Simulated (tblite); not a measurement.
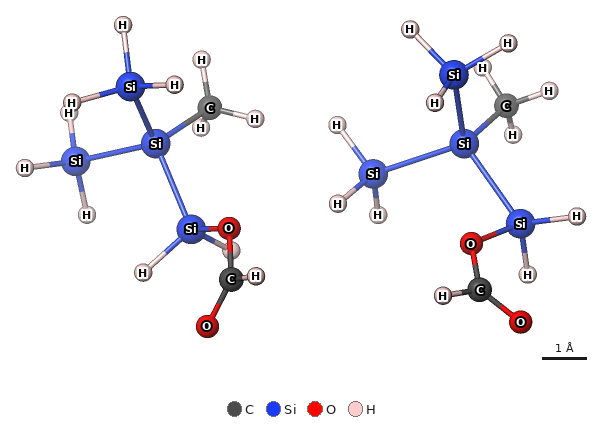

Two geometries of C$_{2}$H$_{12}$O$_{2}$Si$_{4}$, drawn at one scale. One is the start of a relaxation, the other its converged end. The picture is a ball-and-stick view, seen from a free direction.

The calculation used GFN2-xTB geometry optimisation, gas phase (tblite 0.8.0). 

### Which of the two is the end point?

The right one is the relaxed one. The atom that moves furthest after the best rigid fit is an H atom (2.69 Å). By element the largest moves are H 2.69 Å, O 1.41 Å, C 1.26 Å, Si 0.66 Å. Near-neighbour distances that change, for instance: Si–Si 2.213 → 2.354 Å, Si–Si 2.203 → 2.322 Å, C–O 1.392 → 1.303 Å, C–O 1.247 → 1.194 Å. Bond angles that change, for instance: Si–Si–O 114.3° → 92.3°, Si–Si–H 108.5° → 121.8°, Si–Si–H 110.6° → 120.9°. Among other motions, groups turn about Si–Si by about 90°, Si–Si by about 30°, O–Si by about 25°. Over 247 geometry steps the energy falls by 115.3 kJ/mol. Cost: 2.6 s on 1 thread of Arm Neoverse V2, on a shared host.
